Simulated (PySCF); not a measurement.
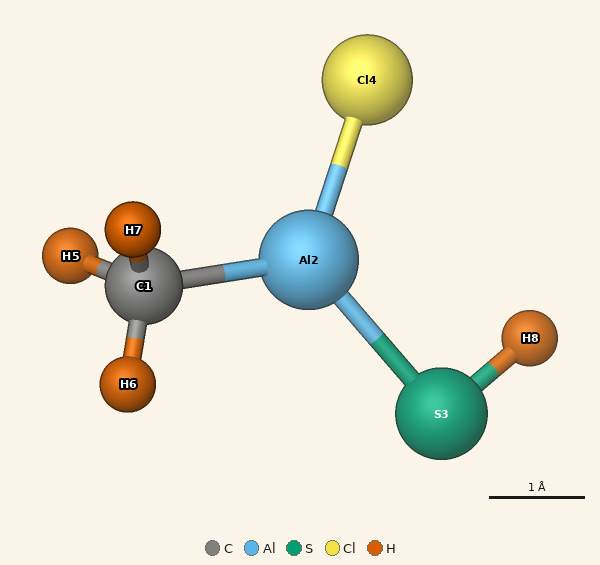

*The structure as given in the input (ball-and-stick view, seen at a tilt; atoms are numbered from 1 in the order of the input). Sticks mark near contacts.*

# Run report: CH4AlClS, polarizability calculation

CH4AlClS, computed with HF/def2-SVP, RHF (PySCF 2.14.0).

The geometry comes from this level: PBE0-D4/def2-TZVP.

Input (job.py)
```python
import numpy
from pyscf import gto, scf
from pyscf.prop.polarizability import rhf

system = gto.Mole()
system.atom = '''
C       -0.334100       1.323200      -0.264000
Al       0.071000      -0.559300      -0.098400
S        0.975200      -1.393500       1.697300
Cl      -0.348800      -1.896500      -1.664600
H       -1.400800       1.472800      -0.453600
H       -0.065100       1.877700       0.637700
H        0.205500       1.760200      -1.109000
H        0.989200      -2.641800       1.198900
'''
system.verbose = 4
system.basis = 'def2-svp'
system.spin = 0
system.max_memory = 1860
system.build()

mf = scf.RHF(system)
mf.conv_tol = 1e-10
mf.kernel()
if not mf.converged:
    mf = mf.newton().run(mf.mo_coeff, mf.mo_occ)

energy = mf.e_tot
print('Final energy', energy)
pol = rhf.Polarizability(mf)
alpha = pol.polarizability()
print('isotropic polarizability %.4f bohr^3' % (numpy.trace(alpha) / 3))
alpha_w = pol.polarizability_with_freq(freq=0.0774)
beta = pol.hyper_polarizability()
```

Machine: 1 thread of Arm Neoverse V1, 24 GiB of memory available, shared host.

Command:
```bash
OMP_NUM_THREADS=1 python job.py
```

Log
```
PySCF version 2.14.0

[INPUT] num. atoms = 8
[INPUT] num. electrons = 56
[INPUT] charge = 0
[INPUT] spin (= nelec alpha-beta = 2S) = 0
[INPUT] symmetry False subgroup None
[INPUT] Mole.unit = angstrom
[INPUT] Symbol           X                Y                Z      unit          X                Y                Z       unit  Magmom
[INPUT]  1 C     -0.334100000000   1.323200000000  -0.264000000000 AA   -0.631357498217   2.500485608024  -0.498887696885 Bohr   0.0
[INPUT]  2 Al     0.071000000000  -0.559300000000  -0.098400000000 AA    0.134170554844  -1.056923821469  -0.185949050657 Bohr   0.0
[INPUT]  3 S      0.975200000000  -1.393500000000   1.697300000000 AA    1.842860916676  -2.633333354581   3.207432151224 Bohr   0.0
[INPUT]  4 Cl    -0.348800000000  -1.896500000000  -1.664600000000 AA   -0.659136472248  -3.583865595238  -3.145638106951 Bohr   0.0
[INPUT]  5 H     -1.400800000000   1.472800000000  -0.453600000000 AA   -2.647128355291   2.783188636259  -0.857179770103 Bohr   0.0
[INPUT]  6 H     -0.065100000000   1.877700000000   0.637700000000 AA   -0.123021170709   3.548338744096   1.205078349635 Bohr   0.0
[INPUT]  7 H      0.205500000000   1.760200000000  -1.109000000000 AA    0.388338718598   3.326295924459  -2.095706272143 Bohr   0.0
[INPUT]  8 H      0.989200000000  -2.641800000000   1.198900000000 AA    1.869317082420  -4.992278475876   2.265592650741 Bohr   0.0

nuclear repulsion = 240.137658316524
number of shells = 42
number of NR pGTOs = 160
number of NR cGTOs = 88
basis = def2-svp
ecp = {}

******** <class 'pyscf.scf.hf.RHF'> ********
method = RHF
initial guess = minao
damping factor = 0
level_shift factor = 0
DIIS = <class 'pyscf.scf.diis.CDIIS'>
diis_start_cycle = 1
diis_space = 8
diis_damp = 0
SCF conv_tol = 1e-10
SCF conv_tol_grad = None
SCF max_cycles = 50
direct_scf = True
direct_scf_tol = 1e-13
Set gradient conv threshold to 1e-05
Initial guess from minao.
init E= -1138.99649187769
  HOMO = -0.325110781296392  LUMO = 0.0305538777218377  gap/eV = 9.67813
cycle= 1 E= -1138.85558252535  delta_E= 0.141  |g|= 0.354  |ddm|=  2.6
  HOMO = -0.381770256393839  LUMO = 0.0663616993716074  gap/eV = 12.19429
cycle= 2 E= -1138.90157531859  delta_E= -0.046  |g|= 0.124  |ddm|= 0.595
  HOMO = -0.388238623570985  LUMO = 0.0879466995938532  gap/eV = 12.95766
cycle= 3 E= -1138.90685926967  delta_E= -0.00528  |g|= 0.0323  |ddm|= 0.203
  HOMO = -0.386515246513831  LUMO = 0.0855893525737605  gap/eV = 12.84662
cycle= 4 E= -1138.90745733991  delta_E= -0.000598  |g|= 0.00553  |ddm|= 0.0635
  HOMO = -0.38665453589788  LUMO = 0.085871503500047  gap/eV = 12.85809
cycle= 5 E= -1138.90747880875  delta_E= -2.15e-05  |g|= 0.00175  |ddm|= 0.0125
  HOMO = -0.386766999981083  LUMO = 0.085629636516138  gap/eV = 12.85457
cycle= 6 E= -1138.90748085595  delta_E= -2.05e-06  |g|= 0.000482  |ddm|= 0.00404
  HOMO = -0.386788860576314  LUMO = 0.0856360829584415  gap/eV = 12.85534
cycle= 7 E= -1138.90748101436  delta_E= -1.58e-07  |g|= 0.000133  |ddm|= 0.00114
  HOMO = -0.386794302007149  LUMO = 0.0856438928633132  gap/eV = 12.85570
cycle= 8 E= -1138.90748102522  delta_E= -1.09e-08  |g|= 2.83e-05  |ddm|= 0.0003
  HOMO = -0.386796161136554  LUMO = 0.0856417873936173  gap/eV = 12.85569
cycle= 9 E= -1138.90748102581  delta_E= -5.9e-10  |g|= 6.22e-06  |ddm|= 7.38e-05
  HOMO = -0.38679568581229  LUMO = 0.0856420114116281  gap/eV = 12.85568
cycle= 10 E= -1138.90748102583  delta_E= -2.14e-11  |g|= 1.52e-06  |ddm|= 1.8e-05
  HOMO = -0.386795945172055  LUMO = 0.0856418714852771  gap/eV = 12.85569
```

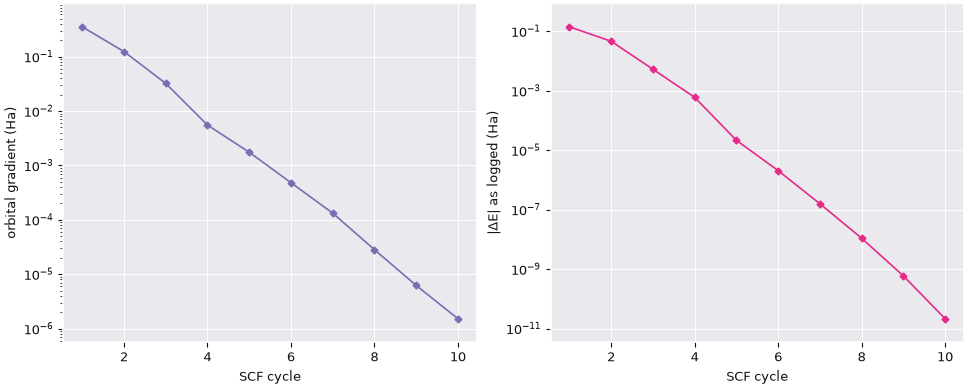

*Convergence of the self-consistent field: orbital gradient and size of the energy change against the SCF cycle.*

The residual falls at every step.

```
Extra cycle  E= -1138.90748102583  delta_E= -4.55e-13  |g|= 6.07e-07  |ddm|= 3.04e-06
converged SCF energy = -1138.90748102583
Final energy -1138.9074810258335
Isotropic polarizability 50.8747863855
Polarizability anisotropy 13.5745285253
isotropic polarizability 50.8748 bohr^3
```

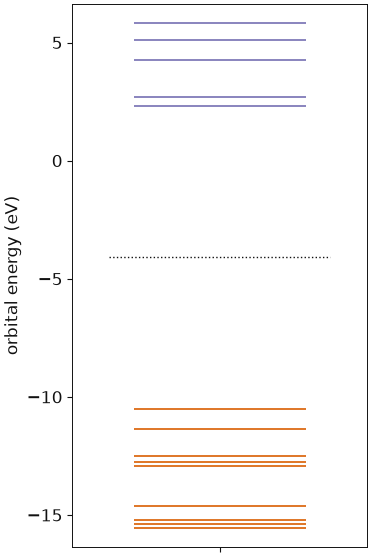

*Orbital energies near the frontier; the dotted line parts filled from empty levels, and levels within 0.02 eV of each other stand side by side.*

Highest filled −10.53 eV, lowest empty 2.33 eV, 12.86 eV apart.

Results in brief

- outcome: converged
- total energy: −1138.907481 hartree
- basis functions: 88
- HOMO: −10.53 eV
- LUMO: 2.33 eV
- dipole moment: 1.01 D
- wall time: 41 s
- peak memory: 0.17 GiB
